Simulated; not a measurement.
# AlN: electron bands

Two layers of AlN, a = 3.119 Å in the plane. These bands were taken from a PBE calculation by the program (a plane-wave cutoff of 420 eV and 9 × 9 × 1 k-points). Dots are the computed points. Zero is the top of the valence band.

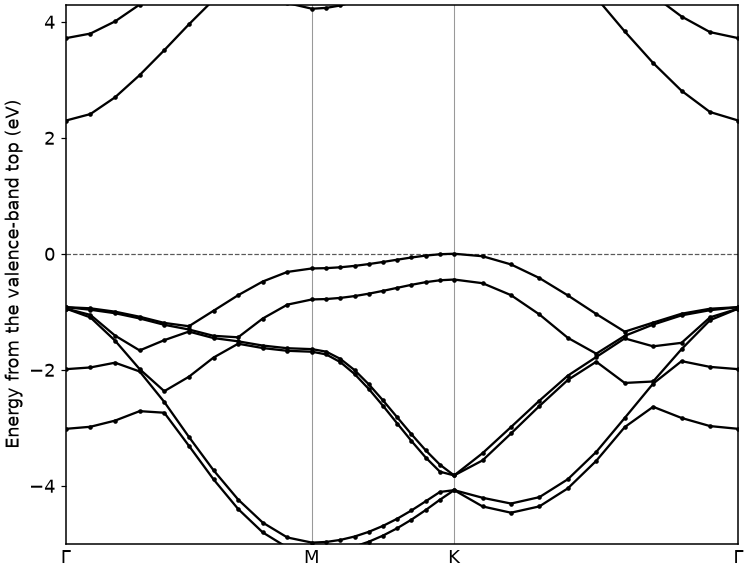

**Where on the path does the valence band peak?** At K.

**Where does the lowest empty state lie?** At Γ.

**Is the gap on this path direct, and how large is it?** Indirect, 2.30 eV; the smallest vertical gap is 3.22 eV.

PBE as a rule gives too small a gap, so the measured one is probably larger.

Measured cost: 2.1 s on 4 threads of Arm Neoverse V1, shared host (SCF and bands, PBE, AlN, 4 atoms, k-mesh 9×9×1, cutoff 420 eV).
